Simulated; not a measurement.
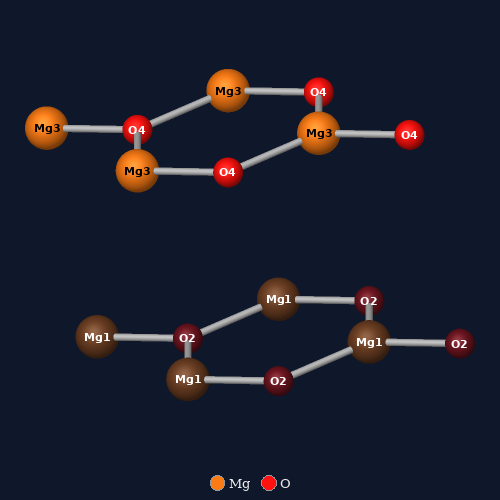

Three computed energy maps of cells of MgO. The picture above is the structure of the first map (first grid point; the lower layer is drawn fainter).

Map 1

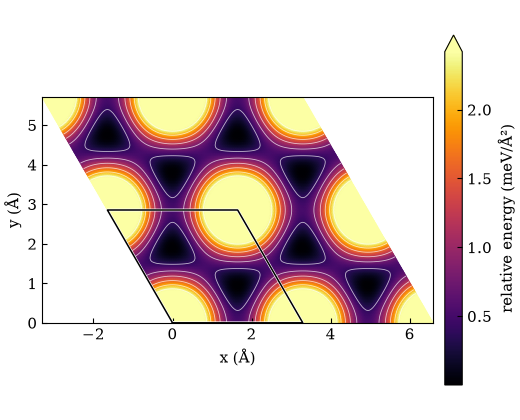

A bilayer of two MgO sheets of the honeycomb type (4 atoms in the cell). The upper layer of a bilayer is slid over the lower one; relaxed at each slide: nothing; the origin of the map has Mg3 above Mg1; the distance between the facing planes is held at 4.10 Å. Places are given modulo a cell vector. The map is drawn in real space over the plane of the slide. The grid has 6 × 6 points; 7 points were computed and 29 follow by symmetry. All energies are given in meV/Å² relative to the lowest grid point. At a held distance the lowest stacking need not be the one that binds best once the distance relaxes. Method: DFT PBE+D3(BJ), scalar-relativistic, plane waves, PAW. Settings: cutoff 420 eV, k-mesh 9×9×1, gaussian smearing 0.05 eV, no spin polarisation.

In the figure: a smooth colour map with a few white contour lines, the outline of one cell of the 2 × 2 shown, one colour for all values above the top of the scale. Between grid points the surface is interpolated.

Map 2

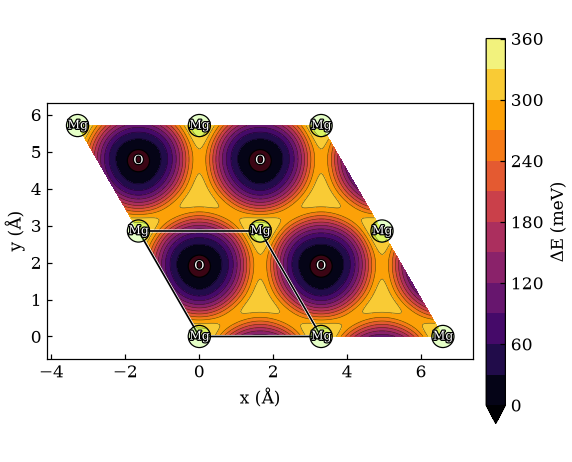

Cl on a two-dimensional sheet of MgO of the honeycomb type (8 atoms of substrate and one adsorbate in a 2 × 2 cell). 
- Cl is moved over the surface cell at a fixed height above a rigid substrate; the origin of the map has the adsorbate above Mg1; the height is held at 2.50 Å.
- Places are given modulo a cell vector. The map is drawn in real space over the plane of the surface.
- The grid has 6 × 6 points; 10 points were computed and 26 follow by symmetry.
- Places are given in fractions of the 1 × 1 surface cell.
- Energies are in meV, from the lowest grid point.
- At a fixed height the lowest place need not be the adsorption site.
- Theory: DFT PBE+D3(BJ), scalar-relativistic, plane waves, PAW. Settings: cutoff 420 eV, k-mesh 6×6×1, gaussian smearing 0.05 eV, spin-polarised.

The picture shows filled contours, labelled circles for the atoms of the top layer, the outline of one cell of the 2 × 2 shown. Between grid points the surface is interpolated.

Map 3

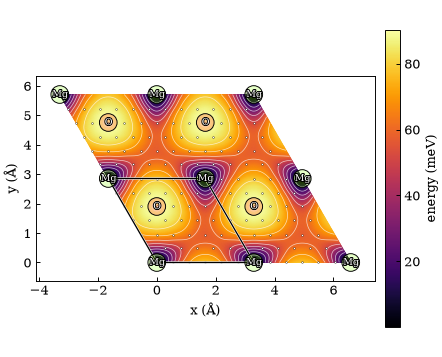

N₂ on a two-dimensional sheet of MgO of the honeycomb type (2 atoms of substrate and one adsorbate in a 1 × 1 cell). 
- N2 is moved over the surface cell; relaxed at each place: the height of the adsorbate's atoms; substrate rigid; the origin of the map has the adsorbate above Mg1.
- Places are given modulo a cell vector. The map is drawn in real space over the plane of the surface.
- Grid: 6 × 6 points; 10 points were computed and 26 follow by symmetry.
- Energies are in meV, from the lowest grid point.
- With one adsorbate in each 1 × 1 cell, its nearest image is 3.3 Å away, so neighbouring adsorbates interact.
- Computed with DFT PBE+D3(BJ), scalar-relativistic, plane waves, PAW. Settings: cutoff 420 eV, k-mesh 9×9×1, gaussian smearing 0.05 eV, no spin polarisation.

The picture shows a smooth colour map with a few white contour lines, dots at the grid points, labelled circles for the atoms of the top layer, the outline of one cell of the 2 × 2 shown. Between grid points the surface is interpolated.

What does each map show?

Map 1: The lowest grid point is at (2/6, 4/6) of the cell vectors; the map holds 2 wells of about this depth. The highest grid point, (0/6, 0/6) of the cell vectors, lies 4.61 meV/Å² above the lowest. On the interpolated surface the easiest way out of the lowest well to a well of about the same depth near (4/6, 2/6) of the cell vectors passes a barrier of about 0.51 meV/Å². Facing atoms of the upper layer at the lowest point: Mg above O, O above a hollow; at the highest: Mg above Mg, O above O.
Map 2: The lowest grid point is at the top site over a surface O atom, (2/6, 4/6) of the cell vectors. No other kind of well shows on this grid. The highest grid point, the top site over a surface Mg atom, (0/6, 0/6) of the cell vectors, lies 352 meV above the lowest. On the interpolated surface the easiest way out of the lowest well to its copy in the next cell or period passes a barrier of about 290 meV. At the lowest point the adsorbate has 1 O at 2.50 Å as nearest neighbours, at the highest 1 Mg at 2.50 Å.
Map 3: The lowest grid point is at the top site over a surface Mg atom, (0/6, 0/6) of the cell vectors. The highest grid point, the top site over a surface O atom, (2/6, 4/6) of the cell vectors, lies 90 meV above the lowest.

PAW datasets: the set soft_1.

Cost: 3 timed runs behind this (inputs of 4 to 9 atoms) needed 52 s to 20 min of wall time each, on one thread of Arm Neoverse V1 or Arm Neoverse V2. Launch command: `dft run input.yaml --threads 1 --pin off --max-ram 3072MiB --backend cpu --events-out ev --progress --plain --runs-dir out`. The hosts were shared with other jobs. The program was a development build.
